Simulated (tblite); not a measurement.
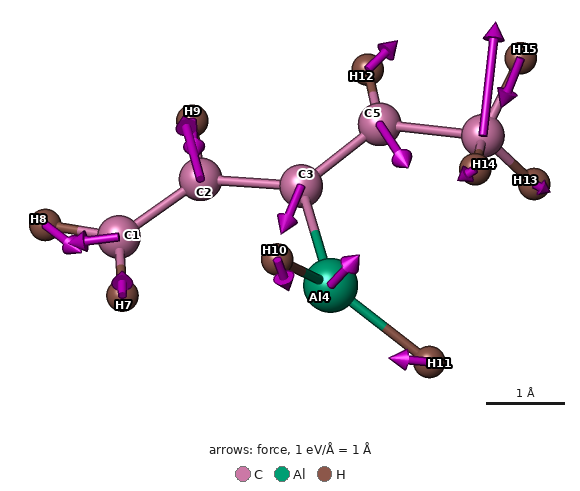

Starting geometry of C5H9Al with the computed forces as purple arrows. A ball-and-stick model, seen from a free direction.

Method: GFN2-xTB geometry optimisation, gas phase in tblite 0.8.0. 

> What follows when this structure is relaxed?

It isn't relaxed: the largest force vector, on a C atom, is 1.54 eV/Å. The final displacements have little in common with the starting forces (cosine between the two patterns 0.16). Over 95 geometry steps the energy falls by 0.301 eV. An H atom moves most after the best rigid fit: 0.64 Å. Largest moves by element: H 0.64 Å, Al 0.22 Å, C 0.19 Å. Some distances before and after: Al–C 2.976 → 3.280 Å, Al–H 1.608 → 1.556 Å, C–H 1.117 → 1.091 Å, C–H 1.100 → 1.077 Å. Among the angles between lasting bonds that change: H–Al–H 121.4° → 114.1°, C–Al–H 116.0° → 123.0°, Al–C–C 116.7° → 123.6°. Among other motions, groups turn about C–C by about 25°. The run took 0.44 s on 1 thread of Arm Neoverse V2, on a shared host.
